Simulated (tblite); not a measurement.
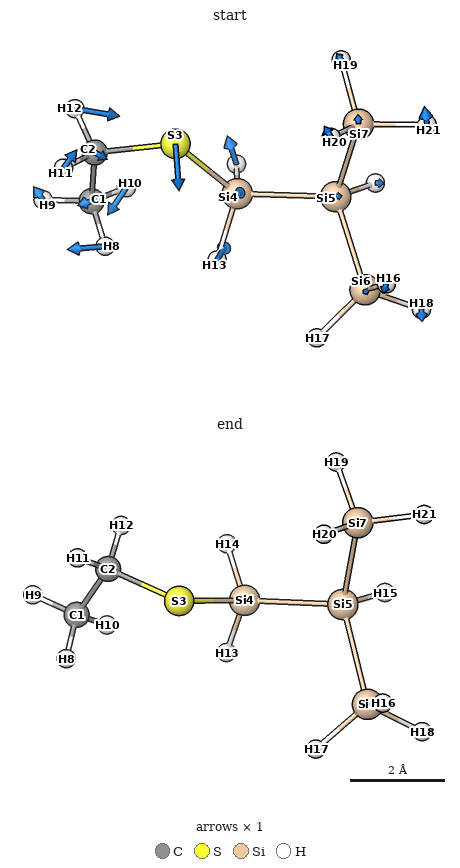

The structure of C2H14SSi4 before (top) and after (bottom) a relaxation, at one scale. The blue arrows give the displacements, at their true length.

The picture is a ball-and-stick view, seen at a tilt.

Theory: GFN2-xTB geometry optimisation, gas phase (tblite 0.8.0). 

What changed between the two?

Answer. The energy falls by 0.749 eV in 101 geometry steps. The atom that moves furthest after the best rigid fit is S3 (1.03 Å). By element the largest moves are S 1.03 Å, H 1.01 Å, C 0.36 Å, Si 0.31 Å. Among the contacts that change: Si5–Si6 2.221 → 2.333 Å, Si4–Si5 2.215 → 2.320 Å, S3–Si4 2.120 → 2.158 Å, C2–H11 1.122 → 1.090 Å. Among the angles between lasting bonds that change: Si5–Si4–H13 107.0° → 117.8°, Si5–Si4–H14 108.4° → 118.8°, S3–Si4–Si5 113.9° → 104.6°. Among other motions, groups turn about C2–S3 by about 65°, Si4–Si5 by about 35°, S3–Si4 by about 25°.

The GFN2-xTB geometry optimisation behind this (21 atoms in its input) took 1.1 s (wall time) on one thread of Arm Neoverse V2, with a peak memory of 0.18 GiB. The host was shared with other jobs.
